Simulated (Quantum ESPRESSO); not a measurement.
# Electron bands of 1T-SnS₂, 2 layers, AA stacking

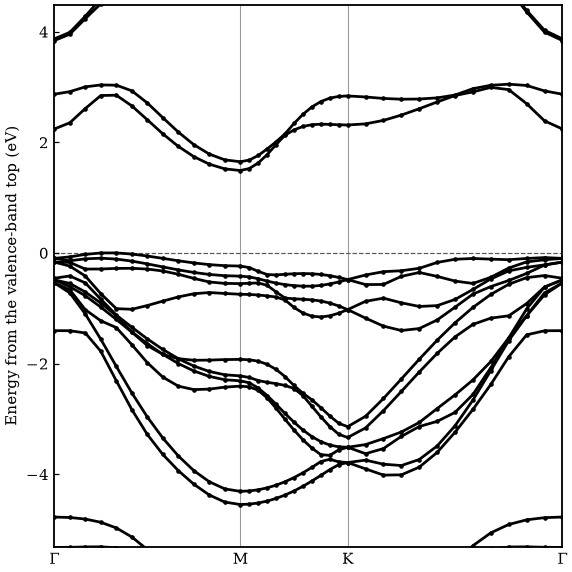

1T-SnS₂, 2 layers, AA stacking, a = 3.648 Å in the plane. The plot shows bands computed with PBE in Quantum ESPRESSO. Dots are the computed points. Zero is the top of the valence band.

Along this path the valence-band top lies between Γ and M (about 33 % of the way from Γ) and the conduction-band bottom at M. The gap between them is 1.49 eV and indirect; the smallest vertical gap is 1.73 eV, at M. The top valence bands (10 of them) reach down to −4.5 eV. Gaps from PBE tend to fall short of measured ones, often by a third or more. Spin–orbit coupling is left out.

```
point  highest filled (eV)  lowest empty (eV)  difference (eV)
    Γ                −0.10               2.24             2.34
    M                −0.24               1.49             1.73
    K                −0.48               2.31             2.80
```

Wall times in the study that this comes from, which may hold more runs than are used here (Quantum ESPRESSO's pw.x, PBE, SnS2, 6 atoms, cutoff 40 Ry), all on 4 MPI ranks of Arm Neoverse V1, shared host:

| run | k-mesh | wall time |
| --- | --- | --- |
| SCF | 12×12×1 | 44 s |
| bands at fixed density | – | 61 s |

Each time is that of one step. Some steps read the files of earlier runs, which need not all be listed here.

[This study's Quantum ESPRESSO runs used version 7.5.]
